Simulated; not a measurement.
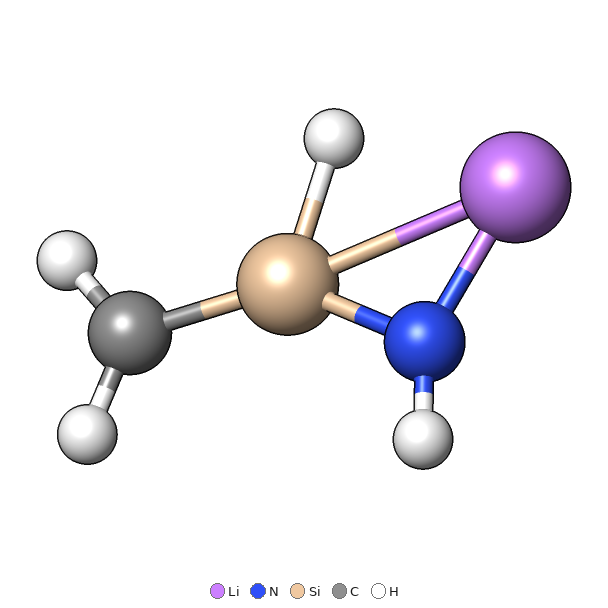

Computed geometry: PBE-D4/def2-SVP optimisation. No frequency run is at hand to confirm it as a minimum. Properties computed with RKS PBE-D4/def2-SVP.

Predict the main results.

The species is CH4LiNSi.
- dipole moment: 5.96 D
- dispersion correction: −14.2 kJ/mol

Time and hardware: the run behind this (8 atoms in its input) took 14 s (wall time) on 2 threads of Arm Neoverse V1. The host was shared, so the time is rough. The program was a development build.
